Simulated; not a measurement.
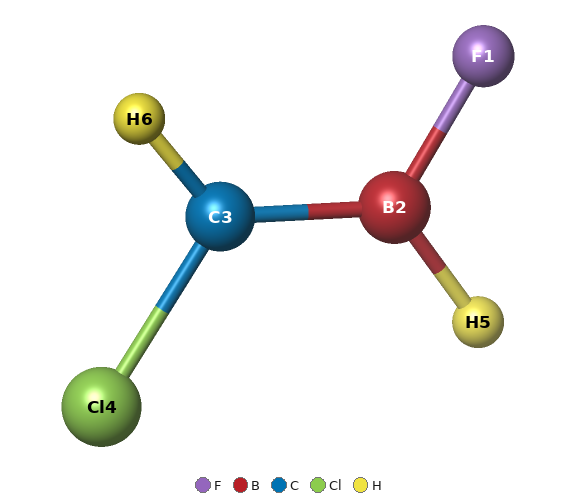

Numbered structure. Charge −1, singlet. The geometry was computed by an optimisation with PBE-D4/def2-SVPD. No frequency run is at hand to confirm it as a minimum.

How are the neighbours of atom 2 arranged?

Answer. B2 has 3 neighbours (F1 at 1.42, C3 at 1.46, H5 at 1.23 Å); the arrangement is trigonal planar.

Describe the coordination of atom 3.

Answer. C3 has 3 neighbours (B2 at 1.46, Cl4 at 1.82, H6 at 1.10 Å); the arrangement is trigonal planar.

What is the dihedral angle F1–B2–C3–Cl4?

Answer. 180° in size, that is anti.

Time and hardware: a run of the calculation behind this (6 atoms in its input) took 21 s of wall time on 2 threads of Intel Xeon Platinum 8259CL. The host was shared with other jobs. The program was a development build.
